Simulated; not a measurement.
# The crystal structure of PtC

PtC, orthorhombic, space group Pmn2₁ (No. 31), a = 3.135 Å, b = 5.524 Å and c = 5.732 Å. The picture shows the structure after relaxing cell and atoms with LDA.

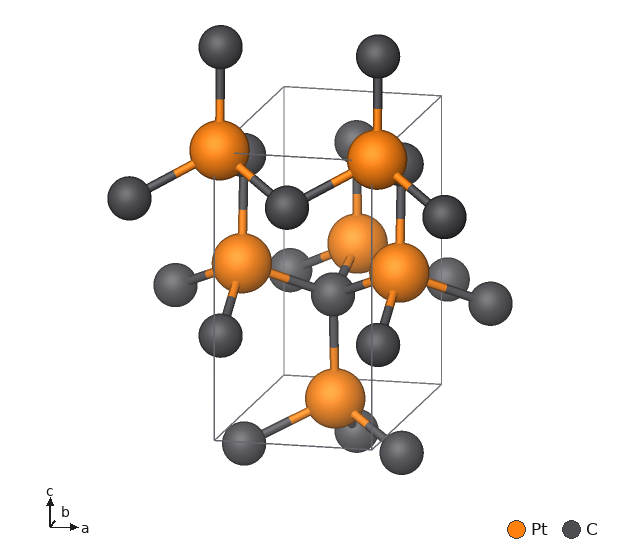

The frame is the conventional cell. Atoms beyond the cell are drawn where they complete the neighbours of those inside.

**By how many C atoms is Pt surrounded, and in which shape?** Four C, at the corners of a distorted tetrahedron, 1.99–2.11 Å away.

**And seen from C: to which atoms is it bound?** To four Pt.

**Which formula do these two numbers give?** Each Pt has 4 bonds to C and each C has 4 to Pt, so there is 4/4 = 1 C for each Pt: PtC.

This arrangement was built for the calculation; it isn't taken from a measured crystal.

Measured cost: 3.3 min on 4 threads of Arm Neoverse N1, shared host (cell relaxation, LDA, PtC, 8 atoms, k-mesh 10×6×6, cutoff 420 eV).
